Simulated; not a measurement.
# 1 ML Cr on Rh(111), hcp site, 2 substrate layers: which magnetic order is lowest, part 2 of 2

Wanted: the moments of 1 ML Cr on Rh(111), hcp site, 2 substrate layers and the energy of each order that was tried.

Plane-wave spin-polarised DFT; first run at PBE; each input names its own settings.

So far: The starting structure; A first, coarse relaxation; Relaxing the structure.

In doubt: couplings from runs with rigid moments are approximate, which bears on exchange couplings and what follows from them.

**4. Run 1 (ferro +)**

Level of this step: PBE; plane-wave spin-polarised DFT, collinear, PAW, self-consistent single point; PAW set soft_1.

The first start has every moment pointing the same way.

Contents of input.yaml:

```yaml
crystal:
  lattice:
    - [2.68396507, 2.9e-07, 0.0]
    - [-1.34198279, 2.32438179, 0.0]
    - [0.0, 0.0, 18.30653]
  atoms:
    - { symbol: Rh, position: [0.0, 0.0, 0.38269614] }
    - { symbol: Rh, position: [0.66666667, 0.33333333, 0.50608614] }
    - { symbol: Cr, position: [0.0, 0.0, 0.61330371], spin: 2.5 }
magnetization:
  spin_polarized: true
kpoints:
  mp_grid: { grid: [16, 16, 1] }
hamiltonian:
  xc: pbe
  pseudopotentials: { kind: paw, paw: { folder: soft_1 } }
scf:
  occupations: { method: fermi_dirac, width: 0.1 }
checkpoint:
  write: ground.run
  compress: false
  write_wavefunctions: false
  write_every: 100000
```

Started as:

```bash
$ dft run input.yaml --threads 4 --pin off --max-ram 8192MiB --backend cpu --events-out ev --progress --plain --runs-dir out
```

Numbers of over 12 decimals in the logs are rounded to 6 here.

The program printed:

```text
[...]
Crystal: 3 atoms, lattice volume = 114.206 Å³
Basis set: ecut = 420 eV, 2275 PW (Γ)
Bands: 31, of which v1, the nominal top of the filled ones, is band 24 counted from 1 (23 counted from 0)
Symmetry: 6 space group operations
[...]
k-points: 30 of 256 (time reversal used)
[...]
Starting moments: Σ|m| = 2.5 μB on 1 of 3 sites
[...]
SCF iter   1: F=—  HF=-16184.368107 eV  |F-HF|=—  |Δ(HF+E_count)|=         —  Δρ=8.24e-2 (↑8.24e-2 ↓3.78e-2)  dr2=8.37e0  dr2_m=2.58e0  M=0.546 μB ∫|m|=0.689 μB  β_m=0.30  ethr=3.10e-3  ⟨swp⟩=7.9  Hψ=8765  notcnv=0
[...]
SCF iter  32: F=-16181.632735 eV  HF=-16181.632735 eV  |F-HF|=4.53e-8  |Δ(HF+E_count)|=   2.38e-7  Δρ=6.62e-6 (↑5.65e-6 ↓6.62e-6)  dr2=6.45e-8  dr2_m=3.59e-8  M=-0.304 μB ∫|m|=0.350 μB  ethr=5.37e-11  ⟨swp⟩=1.0  Hψ=6341  notcnv=0
[...]
iteration 32: the SCF's residuals had fallen too slowly under its mixing. It goes on by minimising its free energy, and can end on another state than longer mixing would; under `scf.algorithm: density_mixing` no SCF does so, but by `scf.convergence.dm_fallback`
SCF iter  33: F=—  HF=-16181.632735 eV  |F-HF|=—  |Δ(HF+E_count)|=   1.75e-7  Δρ=3.75e-6 (↑3.75e-6 ↓2.43e-6)  dr2=1.04e-7  dr2_m=8.43e-9  M=-0.302 μB ∫|m|=0.348 μB  ethr=5.37e-11  ⟨swp⟩=3.0  Hψ=11346  notcnv=0
[...]
SCF iter  36: F=-16181.632735 eV  HF=-16181.632735 eV  |F-HF|=1.20e-10  |Δ(HF+E_count)|=  3.64e-11  Δρ=1.08e-7 (↑1.08e-7 ↓1.01e-7)  dr2=1.46e-10  dr2_m=2.13e-12  M=-0.300 μB ∫|m|=0.345 μB  ethr=1.00e-12  ⟨swp⟩=1.3  Hψ=6015  notcnv=0
SCF 1 converged in 36 iterations: F = -16181.632735 eV  dr2 = 1.46e-10
[...]
Starting moments: Σ|m| = 9 μB on 3 of 3 sites
SCF iter   1: F=—  HF=-16181.433212 eV  |F-HF|=—  |Δ(HF+E_count)|=         —  Δρ=1.28e-1 (↑1.28e-1 ↓7.13e-2)  dr2=1.88e1  dr2_m=9.41e0  M=1.229 μB ∫|m|=4.792 μB  β_m=0.30  ethr=3.10e-3  ⟨swp⟩=8.1  Hψ=8850  notcnv=0
[...]
SCF iter  10: F=—  HF=-16181.355419 eV  |F-HF|=—  |Δ(HF+E_count)|=   2.52e-2  Δρ=1.35e-2 (↑1.35e-2 ↓1.21e-2)  dr2=5.19e-3  dr2_m=1.70e-1  M=1.151 μB ∫|m|=3.698 μB  β_m=0.30  ethr=4.70e-6  ⟨swp⟩=2.6  Hψ=3571  notcnv=0  defer=2
[...]
spin-set hold released at iteration 10 (site moments contracting): the magnetisation degrees of freedom join the quasi-Newton model from the next iteration; the mixer history was flushed
SCF iter  11: F=—  HF=-16181.376728 eV  |F-HF|=—  |Δ(HF+E_count)|=   2.13e-2  Δρ=1.21e-2 (↑1.21e-2 ↓1.11e-2)  dr2=4.71e-3  dr2_m=1.41e-1  M=1.089 μB ∫|m|=3.568 μB  β_m=0.24  ethr=4.70e-6  ⟨swp⟩=2.0  Hψ=2932  notcnv=0  defer=2
[...]
SCF iter  35: F=-16181.632735 eV  HF=-16181.632735 eV  |F-HF|=2.98e-10  |Δ(HF+E_count)|=  2.49e-10  Δρ=3.27e-7 (↑2.74e-7 ↓3.27e-7)  dr2=3.39e-10  dr2_m=6.02e-11  M=-0.300 μB ∫|m|=0.345 μB  ethr=1.69e-12  ⟨swp⟩=1.0  Hψ=5297  notcnv=0
SCF 2 converged in 35 iterations: F = -16181.632735 eV  dr2 = 3.39e-10
at 11 of the mixer's solves, the last at iteration 30, it left a direction of its history that read negative out of its fit and stepped the other way along it
SCF converged after 36 iterations
Stability not told: the lowest value that the SCF's own minimisation read on its close, 6.1e-2 (residual 7.5e-4), is positive but too near zero to vouch for directions that it does not look along, and a probe of this close did not settle it: no lower mode is shown, and none is ruled out
Magnetization: -0.3001 μB (23.8499 up, 24.1501 down)
Absolute magnetization: 0.3451 μB (∫|ρ↑−ρ↓|, with the PAW one-centre terms)
[...]
Per-site moments (μB) at R_I (Å): [(-0.247036, 1.107136), (-0.054995, 1.031558), (0.015649, 1.031558)]
Free energy (F): -16181.632735 eV
[...]
Internal energy: -16181.461604 eV  (E = F + TS)
E sigma→0 (E₀):  -16181.547169 eV
Entropy (-TS):   -0.171131 eV (-57.044 meV/atom)
Fermi energy:    4.083871 eV
[...]
--- Band table (eV; the first three rows and the last of 60) ---
  k-point 0 ↑: bands = [... 20 lower, 2.6989, 2.6989, 3.1652, 3.8431, 4.0688, 4.0688, 4.5628, 4.5628, ... 3 higher]
  k-point 1 ↑: bands = [... 20 lower, 2.6022, 2.7022, 3.2151, 3.6672, 4.0565, 4.0832, 4.3445, 4.5750, ... 3 higher]
  k-point 2 ↑: bands = [... 20 lower, 2.4362, 2.7512, 3.1049, 3.5128, 3.8310, 4.1221, 4.2533, 4.6299, ... 3 higher]
  k-point 29 ↓: bands = [... 20 lower, 2.6370, 3.4430, 3.4940, 3.9349, 4.7907, 4.9732, 5.2926, 10.0618, ... 3 higher]
```

Wall time 2.2 min (4 threads of Arm Neoverse N1, shared host); peak memory 0.74 GiB.

The column dr2 measures how far the density is from self-consistency, as an energy; F and HF (Harris–Foulkes) agree once it is small.

Site moment by atom:

| atom | site moment (μB) |
| --- | --- |
| Rh1 | -0.247 |
| Rh2 | -0.055 |
| Cr3 | 0.016 |

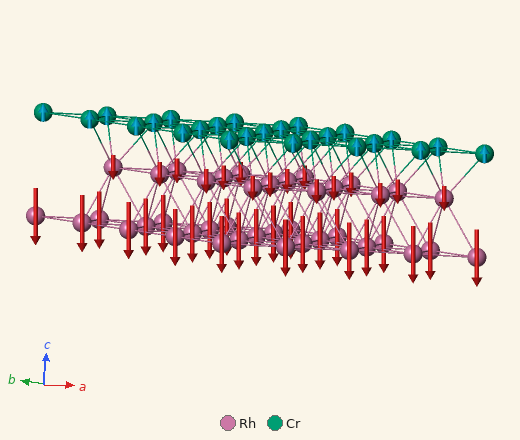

Site moment as arrows, the longest 0.247 μB. Up and down stand for the sign. Arrows give size and sign along the axis of quantisation, drawn up and down the page. Each arrow also spans its atom, so small moments look longer than they are. The two directions have two colours. 4×4×1 cells are drawn. Some periodic images of atoms are drawn too.

The run ends ferromagnetic, with moments up to 0.247 μB; some typed moments fell under 0.15 μB.

**5. Run 2 (antiferro q=(0,1/2,0) +−)**

Wavevectors q are in fractions of the reciprocal vectors of the first cell as typed.

Opposed moments come next; the k mesh has the same density, so that energies compare.

The cell is doubled to 6 atoms to hold this order.

input.yaml, the sections that differ from step 4:

```yaml
crystal:
  lattice:
    - [2.68396507, 2.9e-07, 0.0]
    - [-2.68396558, 4.64876358, 0.0]
    - [0.0, 0.0, 18.30653]
  atoms:
    - { symbol: Rh, position: [0.0, 0.0, 0.38269614] }
    - { symbol: Rh, position: [0.0, 0.5, 0.38269614] }
    - { symbol: Rh, position: [0.66666667, 0.166666665, 0.50608614] }
    - { symbol: Rh, position: [0.66666667, 0.666666665, 0.50608614] }
    - { symbol: Cr, position: [0.0, 0.0, 0.61330371], spin: 2.5 }
    - { symbol: Cr, position: [0.0, 0.5, 0.61330371], spin: -2.5 }
kpoints:
  mp_grid: { grid: [16, 8, 1] }
# magnetization, hamiltonian, scf, checkpoint: as in step 4
```

The program printed:

```text
[...]
Crystal: 6 atoms, lattice volume = 228.413 Å³
Basis set: ecut = 420 eV, 4491 PW (Γ)
Bands: 61, of which v1, the nominal top of the filled ones, is band 48 counted from 1 (47 counted from 0)
Symmetry: 2 space group operations
[...]
k-points: 41 of 128 (time reversal used)
[...]
Starting moments: Σ|m| = 5 μB on 2 of 6 sites
Starting magnetic order: antiferromagnet; a translation exchanges its spin sublattices: spin-degenerate at every k-point
[...]
SCF iter   1: F=—  HF=-32368.448617 eV  |F-HF|=—  |Δ(HF+E_count)|=         —  Δρ=5.47e-2 (↑5.47e-2 ↓5.47e-2)  dr2=1.68e1  dr2_m=2.85e0  M=0.000 μB ∫|m|=2.083 μB  β_m=0.30  ethr=3.10e-3  ⟨swp⟩=8.5  Hψ=11331  notcnv=0  defer=3
[...]
SCF iter  13: F=-32363.420508 eV  HF=-32363.420508 eV  |F-HF|=4.28e-9  |Δ(HF+E_count)|=   3.02e-8  Δρ=3.12e-6 (↑3.12e-6 ↓3.12e-6)  dr2=1.96e-8  dr2_m=1.84e-8  M=0.000 μB ∫|m|=5.008 μB  ethr=1.04e-10  ⟨swp⟩=1.2  Hψ=6803  notcnv=0
SCF 1 converged in 13 iterations: F = -32363.420508 eV  dr2 = 1.96e-8
[...]
the translation (0, 0.5, 0) carries every atom to within crystal.symmetry.tolerance of an atom of its element with the starting moment reversed, but both spin channels are solved: the run starts from a saved state that isn't shown to keep it, or this solve from the single point that its walk made first
[...]
SCF iter   3: F=—  HF=-32363.422356 eV  |F-HF|=—  |Δ(HF+E_count)|=   2.00e-1  Δρ=1.59e-3 (↑1.59e-3 ↓1.59e-3)  dr2=1.25e-1  dr2_m=6.73e-4  M=-0.001 μB ∫|m|=5.054 μB  ethr=1.04e-6  ⟨swp⟩=1.0  Hψ=13988  notcnv=0
an SCF towards the filling of the open d shells in which the orbitals that avoid the neighbouring atoms hold both spins ahead of the others, with the run's symmetry operations kept and the antiferromagnet's anti-translation given up, reached no lower state that the run goes on to. This is no proof of a minimum
SCF converged after 13 iterations
Magnetization: 0.0000 μB (48.0000 up, 48.0000 down)
Absolute magnetization: 5.0396 μB (∫|ρ↑−ρ↓|, with the PAW one-centre terms)
[...]
Per-site moments (μB) at R_I (Å): [(0.015569, 1.107136), (-0.015569, 1.107136), (-0.010787, 1.031558), (0.010787, 1.031558), (2.078343, 1.031558), (-2.078343, 1.031558)]
Free energy (F): -32363.420508 eV
[...]
Internal energy: -32363.056721 eV  (E = F + TS)
E sigma→0 (E₀):  -32363.238614 eV
Entropy (-TS):   -0.363787 eV (-60.631 meV/atom)
Fermi energy:    4.113724 eV
[...]
```

It took 2.4 min on 4 threads; peak memory 2.6 GiB.

Site moment by atom:

| atom | site moment (μB) |
| --- | --- |
| Rh1 | 0.02 |
| Rh2 | -0.02 |
| Rh3 | -0.01 |
| Rh4 | 0.01 |
| Cr5 | 2.08 |
| Cr6 | -2.08 |

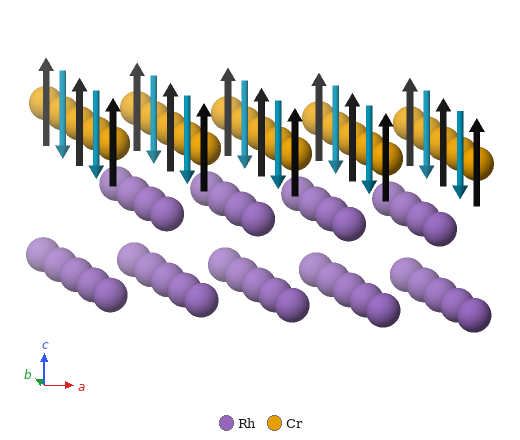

Site moment as arrows, the longest 2.08 μB. Up and down stand for the sign. Arrows give size and sign along the axis of quantisation, drawn up and down the page. The two directions have two colours. 4×2×1 cells are drawn. Some periodic images of atoms are drawn too.

The run ends antiferromagnetic, with moments up to 2.08 μB, 25.8 meV an atom below the first run in free energy.

**6. Ranking**

Lowest of the starts tried; no proof of the ground state; «order kept» is no where a typed moment turned over or fell under 0.15 μB. Ranking, by row:

| typed order | final state | order kept | energy over the lowest (meV an atom) | energy (meV a magnetic atom) | largest moment (μB) | net moment (μB a cell) | atoms |
| --- | --- | --- | --- | --- | --- | --- | --- |
| antiferro q=(0,1/2,0) +- | antiferromagnetic | yes | 0 | 0 | 2.078 | 0 | 6 |
| ferro + | ferromagnetic | no | 25.84 | 77.52 | 0.247 | -0.3 | 3 |

**7. Outcome**

```json
{"lowest state found": "antiferromagnetic (typed antiferro q=(0,1/2,0) +−)", "largest site moment in that state": "2.08 μB", "net moment a cell in that state": "0 μB", "next state": "ferromagnetic, 77.5 meV a magnetic atom higher"}
```

What this shows: Of the runs that finished, the antiferromagnetic state from the start «antiferro q=(0,1/2,0) +−» lies lowest, with moments up to 2.08 μB, 78 meV a magnetic atom below the next, a ferromagnetic state. 1 of 2 starts lost or turned typed moments, so their energies belong to the state reached, not the one typed. A coupling run on the lowest state with moments reads a negative rotation (-8.5 meV a cell at q = (0.21, -0.21, 0.00) of its cell, a point of a coarse mesh), so another order, collinear or not, may lie lower; for orders in the ranking the self-consistent energies outweigh this reading.

What this leaves open: Only free energies at a smearing of 0.1 eV are compared; with states at the Fermi level the differences shift at zero width. Only 2 distinct end states were reached, which is no proof of the ground state: further patterns and wavevectors are not in the ranking.

[Logs and program files are shortened in this print: banners, set-up blocks, solver, clock and traceback lines can be left out without a mark of their own.]

[Logs are printed without paths, hosts, clocks, repeated set-up lines and the standing remarks that a program may print on its own settings, such as how far it seeks lower states.]

[Hosts, paths, dates, database ids (printed as entryN), source tags and the programs' standing remarks are cut or masked in the printed files.]

[Where a cell is said to come from a database of computed structures, the database is the Materials Project.]
